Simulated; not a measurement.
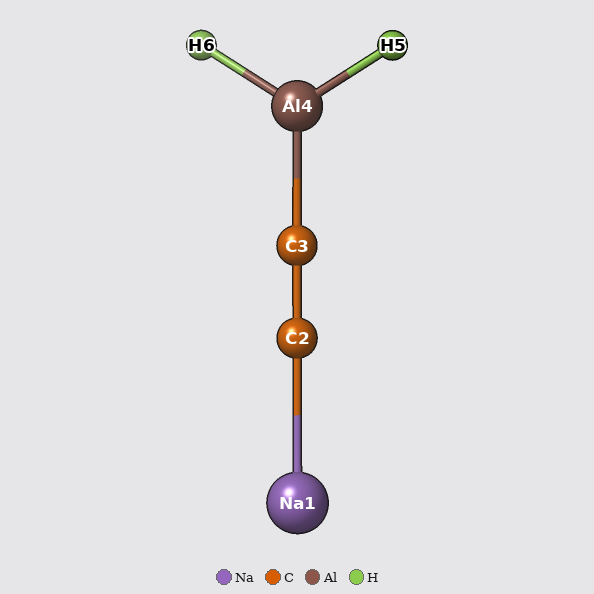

The atoms are numbered. The geometry was computed by an optimisation with PBE-D4/def2-SVP. No frequency run is at hand to confirm it as a minimum.

Give these bond angles: Na1–C2–C3, C2–C3–Al4, C3–Al4–H5, H5–Al4–H6.

```csv
angle,degrees
Na1–C2–C3,179.9
C2–C3–Al4,179.9
C3–Al4–H5,121.0
H5–Al4–H6,118.1
```

Time and hardware: the run behind this (6 atoms in its input) took 37 s of wall time on 2 threads of Arm Neoverse V1. The host was shared, so the time is rough. The program was a development build.
